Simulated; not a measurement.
The crystal is In5GaAsP5 (zincblende [001] superlattice).

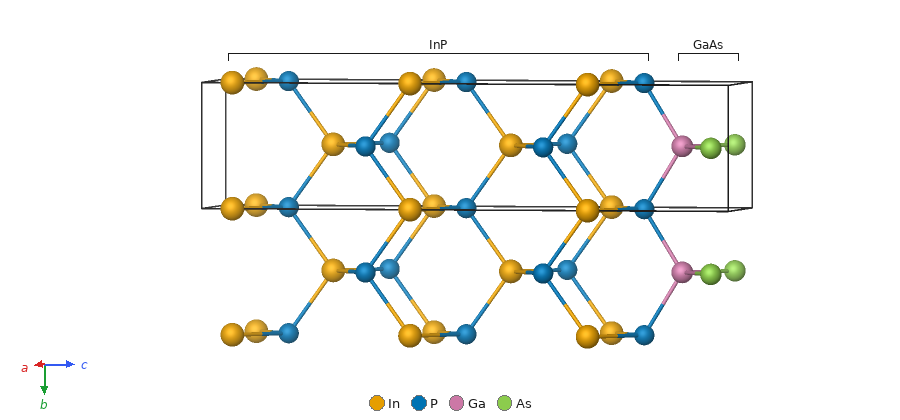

The structure (indium orange, phosphorus blue, gallium pink, arsenic green). 1×2×1 cells are drawn. Some periodic images of atoms are drawn too.

The cell holds 12 atoms: 5 In, 5 P, 1 Ga and 1 As. Its edges and angles: a = 4.133 Å, b = 4.125 Å, c = 17.537 Å, α = 90.0°, β = 90.0°, γ = 90.0°. It derives from InP. Regions: InP, 10 atoms (5 In and 5 P); GaAs, 2 atoms (1 Ga and 1 As). The structure's axis is c.

```xyz
12
Lattice="4.1333 0.0000 0.0000 0.0000 4.1253 0.0000 0.0000 0.0000 17.5368" Properties=species:S:1:pos:R:3 pbc="T T T"
In    0.0000    0.0000    0.7180
P     2.0666    0.0000    2.1954
In    2.0666    2.0627    3.6794
P     0.0000    2.0627    5.1563
In    0.0000    0.0000    6.6383
P     2.0666    0.0000    8.1151
In    2.0666    2.0627    9.5969
P     0.0000    2.0627   11.0733
In    0.0000    0.0000   12.5540
P     2.0666    0.0000   14.0417
Ga    2.0666    2.0627   15.3059
As    0.0000    2.0627   16.6599
```

The structure was relaxed with PBEsol. The runs that relaxed it are not among those shown.

Gaps computed with an electronic-structure code without a self-energy: PBEsol 0.43 eV and HSE06 1.31 eV.

What gap should G0W0 on PBEsol give (4×4×2 mesh, 1247 empty bands, screening to 150 eV, PAW set soft_1 files)?

About 0.99 eV: on its mesh the run moves the gap from 0.42 eV by +0.57 eV. Among the scalar-relativistic levels given, HSE06 is nearest (+0.32 eV). Bands and cutoff are finite, so the gap is not at the basis limit. The miss can reach some tenths of an eV and take either sign; the mesh is an error of its own. The 4×4×2 mesh is coarse for this cell (its supercell is 17 Å along the shortest edge). The RPA ε∞ on it, from the PBEsol start, is 32.55, 43.52 and 56.33; such meshes misread the long-range screening, most where the gap is narrow. The RPA ε∞ on this mesh reaches over 25; with a narrow direct gap a coarse mesh can overstate it, and the correction is then too small. The many-body steps are scalar-relativistic: spin-orbit coupling is not in them.

Wall times of the underlying runs (In5GaAsP5, 12 atoms, cutoff 420 eV), all on 1 × NVIDIA H100 80GB HBM3 (shared by up to 6 runs) with 3 threads of AMD EPYC 7R13 (Zen 3), shared host:

| run | level | k-mesh | empty bands | screening cutoff | frequencies | wall time |
| --- | --- | --- | --- | --- | --- | --- |
| SCF and bands | PBEsol | 6×6×2 | – | – | – | 13 s |
| G0W0 | PBEsol | 4×4×2 | 1247 | 150 eV | contour deformation | 2.7 min |
| SCF and bands | HSE06 | 4×4×2 | – | – | – | 67 s |

[Paths, hosts, dates, memory and timing lines, banners, echoed tables and standing remarks are left out of the program output.]

[Logs are printed without paths, hosts, clocks, repeated set-up lines and the standing remarks that a program may print on its own settings, such as how far it seeks lower states.]

[Runs of the session that timed out or met a known fault of the program may be left out.]

[Cells called generated may have been cut or substituted from an entry of the Crystallography Open Database or the Materials Project.]

[Hosts, paths, dates, database ids (printed as entryN), source tags and the programs' standing remarks are cut or masked in the printed files.]
